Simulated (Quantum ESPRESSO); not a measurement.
# BN: band edges, effective masses and transport

Wanted: the gap, valleys, effective masses and constant-relaxation-time transport of BN.

Calculated with Quantum ESPRESSO 7.5; DFT PBEsol, scalar-relativistic, plane waves, GBRV ultrasoft pseudopotentials.

## 1. The starting structure

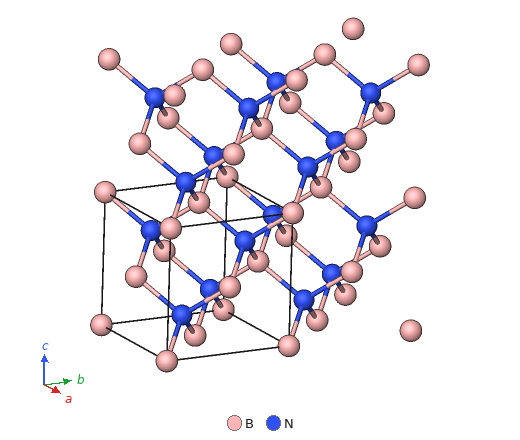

The cell as given, slightly off an axis (boron pink, nitrogen blue). 1×2×2 cells are drawn. This picture shows the conventional cell, with its axes. Bonds to atoms that aren't drawn are left out. Some periodic images of atoms are drawn too.

## 2. A first look on a coarse mesh

A cheap first run: it tells metal from semiconductor and sets the mesh and the occupations of what follows.

probe.in reads:

```
&control
   calculation = 'scf'
   prefix = 'x'
   outdir = './tmp'
   pseudo_dir = './pseudo'
   tprnfor = .true.
   tstress = .true.
   verbosity = 'high'
/
&system
   ibrav = 0
   nat = 2
   ntyp = 2
   ecutwfc = 45.0
   ecutrho = 270.0
   occupations = 'smearing'
   smearing = 'gaussian'
   degauss = 0.01
/
&electrons
   conv_thr = 1.0d-07
   mixing_beta = 0.7
   electron_maxstep = 100
/
ATOMIC_SPECIES
 B      10.8100  B.upf
 N      14.0070  N.upf
CELL_PARAMETERS angstrom
     0.000000000    1.808000000    1.808000000
     1.808000000    0.000000000    1.808000000
     1.808000000    1.808000000    0.000000000
ATOMIC_POSITIONS crystal
 B      0.000000000   0.000000000   0.000000000
 N      0.250000000   0.250000000   0.250000000
K_POINTS automatic
 8 8 8 0 0 0
```

Command:

```
> OMP_NUM_THREADS=1 mpirun -n 4 pw.x -nk 4 -in probe.in > probe.out
```

What it wrote:

```text
Program PWSCF v.7.5

     This program is part of the open-source Quantum ESPRESSO suite
     for quantum simulation of materials; please cite
         "P. Giannozzi et al., J. Phys.:Condens. Matter 21 395502 (2009);
         "P. Giannozzi et al., J. Phys.:Condens. Matter 29 465901 (2017);
         "P. Giannozzi et al., J. Chem. Phys. 152 154105 (2020);
     in publications or presentations arising from this work. More details at

     Message from routine setup:
     using ibrav=0 with symmetry is DISCOURAGED, use correct ibrav instead

     G-vector sticks info
     --------------------
     sticks:   dense  smooth     PW     G-vecs:    dense   smooth      PW
     Sum         433     295     97                 5961     3287     645

     Using Slab Decomposition

     bravais-lattice index     =            0
     lattice parameter (alat)  =       4.8318  a.u.
     unit-cell volume          =      79.7667 (a.u.)^3
     number of atoms/cell      =            2
     number of atomic types    =            2
     number of electrons       =         8.00
     number of Kohn-Sham states=            8
     kinetic-energy cutoff     =      45.0000  Ry
     charge density cutoff     =     270.0000  Ry
     scf convergence threshold =      1.0E-07
     mixing beta               =       0.7000
     number of iterations used =            8  plain     mixing
     Exchange-correlation= SLA  PW   PSX  PSC
                           (   1   4  10   8   0   0   0)

     celldm(1)=   4.831837  celldm(2)=   0.000000  celldm(3)=   0.000000
     celldm(4)=   0.000000  celldm(5)=   0.000000  celldm(6)=   0.000000

     crystal axes: (cart. coord. in units of alat)
               a(1) = (   0.000000   0.707107   0.707107 )
               a(2) = (   0.707107   0.000000   0.707107 )
               a(3) = (   0.707107   0.707107   0.000000 )

     reciprocal axes: (cart. coord. in units 2 pi/alat)
               b(1) = ( -0.707107  0.707107  0.707107 )
               b(2) = (  0.707107 -0.707107  0.707107 )
               b(3) = (  0.707107  0.707107 -0.707107 )

     PseudoPot. # 1 for B  read from file:
     ./pseudo/B.upf
     Pseudo is Ultrasoft + core correction, Zval =  3.0
     Using radial grid of  781 points,  4 beta functions with:
                l(1) =   0
                l(2) =   0
                l(3) =   1
                l(4) =   1
     Q(r) pseudized with  8 coefficients,  rinner =    1.100   1.100   1.100

     PseudoPot. # 2 for N  read from file:
     ./pseudo/N.upf
     Pseudo is Ultrasoft + core correction, Zval =  5.0
     Using radial grid of  729 points,  4 beta functions with:
                l(1) =   0
                l(2) =   0
                l(3) =   1
                l(4) =   1
     Q(r) pseudized with  8 coefficients,  rinner =    0.900   0.900   0.900

     atomic species   valence    mass     pseudopotential
     B                 3.00    10.81000     B ( 1.00)
     N                 5.00    14.00700     N ( 1.00)

     24 Sym. Ops. (no inversion) found

                                    s                        frac. trans.

      isym =  1     identity

 cryst.   s( 1) = (     1          0          0      )
                  (     0          1          0      )
                  (     0          0          1      )

 cart.    s( 1) = (  1.0000000 -0.0000000  0.0000000 )
                  ( -0.0000000  1.0000000  0.0000000 )
                  ( -0.0000000  0.0000000  1.0000000 )

      isym =  2     180 deg rotation - cart. axis [0,0,1]

 cryst.   s( 2) = (     0          1         -1      )
                  (     1          0         -1      )
                  (     0          0         -1      )

 cart.    s( 2) = ( -1.0000000  0.0000000  0.0000000 )
                  (  0.0000000 -1.0000000  0.0000000 )
                  (  0.0000000 -0.0000000  1.0000000 )

      isym =  3     180 deg rotation - cart. axis [0,1,0]

 cryst.   s( 3) = (     0         -1          1      )
                  (     0         -1          0      )
                  (     1         -1          0      )

 cart.    s( 3) = ( -1.0000000 -0.0000000 -0.0000000 )
                  (  0.0000000  1.0000000 -0.0000000 )
                  (  0.0000000  0.0000000 -1.0000000 )

      isym =  4     180 deg rotation - cart. axis [1,0,0]

 cryst.   s( 4) = (    -1          0          0      )
                  (    -1          0          1      )
                  (    -1          1          0      )

 cart.    s( 4) = (  1.0000000  0.0000000 -0.0000000 )
                  ( -0.0000000 -1.0000000 -0.0000000 )
                  ( -0.0000000 -0.0000000 -1.0000000 )

      isym =  5     120 deg rotation - cart. axis [-1,-1,-1]

 cryst.   s( 5) = (     0          0          1      )
[...]
cart.    s( 5) = (  0.0000000  1.0000000 -0.0000000 )
[...]
isym =  6     120 deg rotation - cart. axis [-1,1,1]

 cryst.   s( 6) = (     1         -1          0      )
[...]
cart.    s( 6) = ( -0.0000000 -1.0000000 -0.0000000 )
[...]
isym =  7     120 deg rotation - cart. axis [1,1,-1]

 cryst.   s( 7) = (    -1          1          0      )
[...]
cart.    s( 7) = ( -0.0000000  1.0000000  0.0000000 )
[...]
isym =  8     120 deg rotation - cart. axis [1,-1,1]

 cryst.   s( 8) = (     0          0         -1      )
[...]
cart.    s( 8) = (  0.0000000 -1.0000000  0.0000000 )
[...]
isym =  9     120 deg rotation - cart. axis [1,1,1]

 cryst.   s( 9) = (     0          1          0      )
[...]
cart.    s( 9) = ( -0.0000000  0.0000000  1.0000000 )
[...]
isym = 10     120 deg rotation - cart. axis [-1,1,-1]

 cryst.   s(10) = (    -1          0          1      )
[...]
cart.    s(10) = (  0.0000000 -0.0000000  1.0000000 )
[...]
isym = 11     120 deg rotation - cart. axis [1,-1,-1]

 cryst.   s(11) = (     1          0         -1      )
[...]
cart.    s(11) = (  0.0000000  0.0000000 -1.0000000 )
[...]
isym = 12     120 deg rotation - cart. axis [-1,-1,1]

 cryst.   s(12) = (     0         -1          0      )
[...]
cart.    s(12) = ( -0.0000000 -0.0000000 -1.0000000 )
[...]
isym = 13     inv. 180 deg rotation - cart. axis [1,1,0]

 cryst.   s(13) = (     1          0         -1      )
[...]
cart.    s(13) = (  0.0000000 -1.0000000  0.0000000 )
[...]
k = 0.3536 0.1768-0.1768 (   397 PWs)   bands (ev):

    -6.2682   3.4168   8.5832   8.8319  20.0313  22.6268  23.1823  24.9372

     occupation numbers
     1.0000   1.0000   1.0000   1.0000   0.0000   0.0000   0.0000   0.0000

          k =-0.2652-0.4419 0.4419 (   405 PWs)   bands (ev):

[...]
occupation numbers
[...]
k =-0.1768-0.3536 0.3536 (   406 PWs)   bands (ev):

[...]
occupation numbers
[...]
k =-0.0884-0.2652 0.2652 (   402 PWs)   bands (ev):

[...]
occupation numbers
[...]
k = 0.0000-0.1768 0.1768 (   399 PWs)   bands (ev):

[...]
occupation numbers
[...]
k = 0.3536 0.0000 0.0000 (   415 PWs)   bands (ev):

[...]
occupation numbers
[...]
k = 0.4419 0.0884-0.0884 (   410 PWs)   bands (ev):

[...]
occupation numbers
[...]
k =-0.1768-0.5303 0.5303 (   412 PWs)   bands (ev):

[...]
occupation numbers
[...]
k =-0.0884-0.4419 0.4419 (   408 PWs)   bands (ev):

[...]
occupation numbers
[...]
k = 0.0000-0.3536 0.3536 (   407 PWs)   bands (ev):

[...]
k = 0.5303-0.0000 0.0000 (   416 PWs)   bands (ev):

[...]
k =-0.0884-0.6187 0.6187 (   413 PWs)   bands (ev):

[...]
k = 0.0000-0.5303 0.5303 (   409 PWs)   bands (ev):

[...]
k =-0.7071 0.0000 0.0000 (   412 PWs)   bands (ev):

[...]
k = 0.3536 0.1768 0.0000 (   407 PWs)   bands (ev):

[...]
occupation numbers
[...]
k =-0.2652-0.4419 0.6187 (   408 PWs)   bands (ev):

[...]
occupation numbers
[...]
k =-0.1768-0.3536 0.5303 (   414 PWs)   bands (ev):

[...]
occupation numbers
[...]
k =-0.1768-0.5303 0.7071 (   410 PWs)   bands (ev):

[...]
occupation numbers
[...]
k =-0.0884-0.4419 0.6187 (   406 PWs)   bands (ev):

    -3.5569   2.6379   4.4890   6.1920  19.2922  23.9105  25.2223  27.7525

     occupation numbers
     1.0000   1.0000   1.0000   1.0000   0.0000   0.0000   0.0000   0.0000

          k = 0.0000-0.3536 0.5303 (   405 PWs)   bands (ev):

    -3.8812   2.7748   4.2344   6.9651  20.3261  23.2028  25.7278  27.5836

     occupation numbers
     1.0000   1.0000   1.0000   1.0000   0.0000   0.0000   0.0000   0.0000

          k =-0.7071 0.1768-0.0000 (   412 PWs)   bands (ev):

    -3.3241   2.5744   5.2862   5.3644  17.4791  21.8806  27.3138  28.5077

     occupation numbers
     1.0000   1.0000   1.0000   1.0000   0.0000   0.0000   0.0000   0.0000

          k =-0.7071 0.3536 0.0000 (   396 PWs)   bands (ev):

    -3.1548   3.5199   4.0691   4.5313  20.5532  24.3849  25.4395  25.7688

     occupation numbers
     1.0000   1.0000   1.0000   1.0000   0.0000   0.0000   0.0000   0.0000

     the Fermi energy is    12.4950 ev

!    total energy              =     -26.64804965 Ry
     estimated scf accuracy    <          2.7E-09 Ry
     smearing contrib. (-TS)   =      -0.00000000 Ry
     internal energy E=F+TS    =     -26.64804965 Ry

     The total energy is F=E-TS. E is the sum of the following terms:
     one-electron contribution =       4.58973534 Ry
     hartree contribution      =       3.56093271 Ry
     xc contribution           =      -8.46521630 Ry
     ewald contribution        =     -26.33350139 Ry

     convergence has been achieved in   6 iterations

     Forces acting on atoms (cartesian axes, Ry/au):

     atom    1 type  1   force =    -0.00000000    0.00000000   -0.00000000
     atom    2 type  2   force =     0.00000000   -0.00000000    0.00000000
     The non-local contrib.  to forces
     atom    1 type  1   force =    -0.00000000    0.00000000   -0.00000000
     atom    2 type  2   force =     0.00000000   -0.00000000   -0.00000000
     The ionic contribution  to forces
     atom    1 type  1   force =     0.00000000    0.00000000    0.00000000
     atom    2 type  2   force =    -0.00000000    0.00000000   -0.00000000
     The local contribution  to forces
     atom    1 type  1   force =    -0.00000000   -0.00000000   -0.00000000
     atom    2 type  2   force =     0.00000000    0.00000000    0.00000000
     The core correction contribution to forces
     atom    1 type  1   force =     0.00000000    0.00000000   -0.00000000
     atom    2 type  2   force =     0.00000000    0.00000000   -0.00000000
     The Hubbard contrib.    to forces
     atom    1 type  1   force =     0.00000000    0.00000000    0.00000000
     atom    2 type  2   force =     0.00000000    0.00000000    0.00000000
     The SCF correction term to forces
     atom    1 type  1   force =    -0.00000000    0.00000000   -0.00000000
     atom    2 type  2   force =     0.00000000    0.00000000    0.00000000

     Total force =     0.000000     Total SCF correction =     0.000000

     Computing stress (Cartesian axis) and pressure

          total   stress  (Ry/bohr**3)                   (kbar)     P=      -26.98
  -0.00018337  -0.00000000  -0.00000000          -26.98       -0.00       -0.00
  -0.00000000  -0.00018337  -0.00000000           -0.00      -26.98       -0.00
  -0.00000000  -0.00000000  -0.00018337           -0.00       -0.00      -26.98

     kinetic stress (kbar)  18496.61      0.00      0.00
                                0.00  18496.61      0.00
                                0.00      0.00  18496.61

     local   stress (kbar)  -3720.94      0.00      0.00
                                0.00  -3720.94      0.00
                                0.00      0.00  -3720.94

     nonloc. stress (kbar)   3733.97     -0.00     -0.00
                               -0.00   3733.97      0.00
                               -0.00      0.00   3733.97

     hartree stress (kbar)   2189.01     -0.00     -0.00
                               -0.00   2189.01      0.00
                               -0.00      0.00   2189.01

     exc-cor stress (kbar)  -2537.90     -0.00      0.00
                               -0.00  -2537.90      0.00
                                0.00      0.00  -2537.90

     corecor stress (kbar)  -1999.73     -0.00      0.00
                               -0.00  -1999.73     -0.00
                                0.00     -0.00  -1999.73

     ewald   stress (kbar) -16188.00     -0.00      0.00
                               -0.00 -16188.00      0.00
                                0.00      0.00 -16188.00

     hubbard stress (kbar)      0.00      0.00      0.00
                                0.00      0.00      0.00
                                0.00      0.00      0.00

     DFT-D   stress (kbar)      0.00      0.00      0.00
[...]
XDM     stress (kbar)      0.00      0.00      0.00
[...]
dft-nl  stress (kbar)      0.00      0.00      0.00
                                0.00      0.00      0.00
                                0.00      0.00      0.00

     TS-vdW  stress (kbar)      0.00      0.00      0.00
                                0.00      0.00      0.00
                                0.00      0.00      0.00

     MDB     stress (kbar)      0.00      0.00      0.00
                                0.00      0.00      0.00
                                0.00      0.00      0.00

     3D-RISM stress (kbar)      0.00      0.00      0.00
                                0.00      0.00      0.00
                                0.00      0.00      0.00

     Writing all to output data dir ./tmp/x.save/ :
     XML data file, charge density, pseudopotentials, collected wavefunctions

   JOB DONE.
```

Wall time 1.2 s (4 MPI ranks of Arm Neoverse V2, shared host); peak memory 0.08 GiB; 4.3 s of CPU time.

A gap read on the k-mesh alone can miss the band edges.

Numbers from this step:

```
free energy                  : -362.5652 eV
energy per atom              : -181.2826 eV
volume per atom              : 5.910 Å³
pressure                     : -2.698 GPa
gap on the ground-state mesh : 4.284 eV
```

The cell starts stretched (-2.7 GPa), and the mesh shows a gap of 4.28 eV.

[end of part 1 of 5]

[Launcher and loader lines and one remark on files are left out of these logs.]

[Logs are printed without paths, hosts, clocks, repeated set-up lines and the standing remarks that a program may print on its own settings, such as how far it seeks lower states.]

[Hosts, paths, dates, database ids (printed as entryN), source tags and the programs' standing remarks are cut or masked in the printed files.]
